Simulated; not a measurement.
**Atomic calculation for Tl²²⁺**

System: the thallium ion Tl²²⁺ in the configuration [Kr] 4d10 4f12 5p1 (4f5/2: 6, 4f7/2: 6, 5p1/2: 1).
Method: Dirac Kohn-Sham, exchange-only B88, spin-unpolarised, spherical densities, point nucleus (the in-house radial solver).

### The input
```
Z 81
configuration [Kr] 4d10 4f12 5p1
relativity Dirac
functional b88,
spin unpolarised
j_filling energy
nucleus point
c 137.035999084
```

Energies in input and log are in hartree, lengths in bohr.

### Output
```
1s1/2   1   2.0000       -3163.71492409
2s1/2   1   2.0000        -580.40867111
2p1/2   1   2.0000        -557.97852967
2p3/2   1   4.0000        -481.99589382
3s1/2   1   2.0000        -154.50338008
3p1/2   1   2.0000        -144.41292344
3p3/2   1   4.0000        -127.48245002
3d3/2   1   4.0000        -110.88360296
3d5/2   1   6.0000        -107.26399116
4s1/2   1   2.0000         -50.14096097
4p1/2   1   2.0000         -45.77609676
4p3/2   1   4.0000         -41.52287080
4d3/2   1   4.0000         -34.39396076
4d5/2   1   6.0000         -33.57901839
4f5/2   1   6.0000         -24.35031277
4f7/2   1   6.0000         -24.15503609
5p1/2   1   1.0000         -20.82075860
5p3/2   1   0.0000         -19.59936108
Etot -20087.149419904337
Ekin 23315.975894177842
Encl -49506.712822601316
Eh 6461.198732769566
Exc -357.6112242504317
err 1.60052366659379e-08
it 13
```

### Slater integrals of the outer shells (hartree)

| integral | value |
| --- | --- |
| F0(5p1/2,5p1/2) | 1.1304 |
| F2(5p1/2,5p1/2) | 0.6106 |
| F0(5p1/2,4f7/2) | 1.3584 |
| F2(5p1/2,4f7/2) | 0.4792 |
| G2(5p1/2,4f7/2) | 0.1710 |
| G4(5p1/2,4f7/2) | 0.1533 |
| F0(5p1/2,4f5/2) | 1.3613 |
| F2(5p1/2,4f5/2) | 0.4756 |

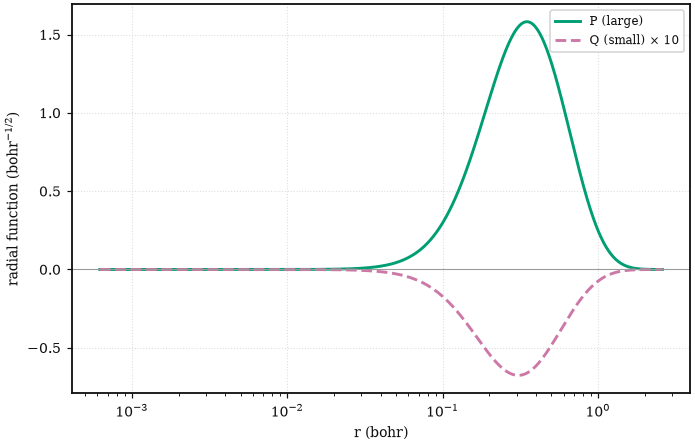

Fig. 1: The large and small radial components of the 4f7/2 spinor. The spinor has κ = −4: the large component has l = 3 and 0 radial nodes, the small one has l = 4. The small component carries 0.16 % of the norm; ⟨r⟩ = 0.432 bohr and the eigenvalue is −657.3 eV.

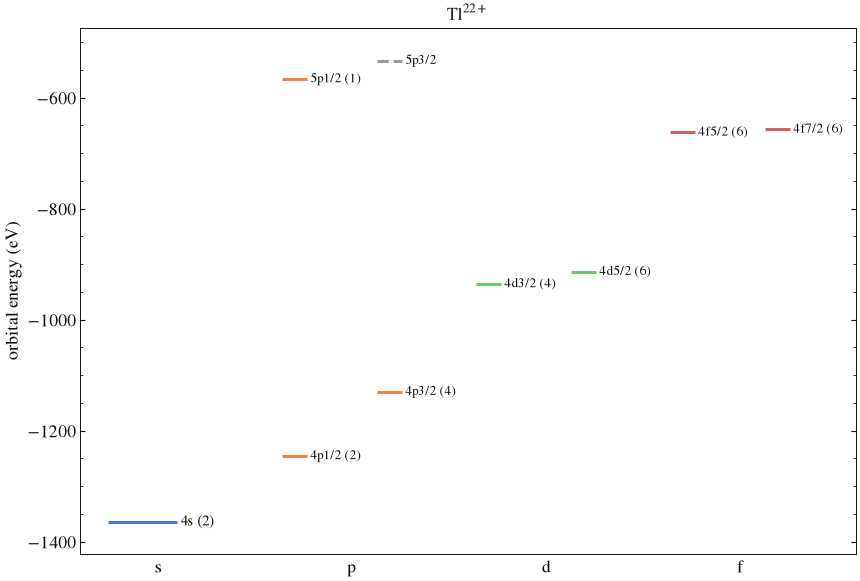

Fig. 2: The outer levels are drawn by angular momentum (occupations in brackets, the lower j at the left of each column, empty levels dashed). The highest occupied level is 5p1/2 at −566.6 eV. The highest 7 occupied levels, from the top down, are 5p1/2 (−566.6 eV), 4f7/2 (−657.3 eV), 4f5/2 (−662.6 eV), 4d5/2 (−913.7 eV), 4d3/2 (−935.9 eV), 4p3/2 (−1130 eV), 4p1/2 (−1246 eV). The lowest empty level drawn is 5p3/2 at −533.3 eV. Spin-orbit splittings: 5p 33.2 eV, 4f 5.31 eV, 4d 22.2 eV, 4p 115.7 eV.

### Results in brief

- outcome: converged
- total energy: −20087.1494 hartree
- kinetic energy: 23315.9759 hartree
- electron–nucleus energy: −49506.7128 hartree
- Hartree energy: 6461.1987 hartree
- exchange–correlation energy: −357.611224 hartree
- radius at density 0.001 e/bohr³: 1.57 bohr
- SCF iterations: 13
- hardware: 1 CPU thread, shared host

Timing: the run behind this needed 0.14 s of wall time on one thread (processor not recorded).
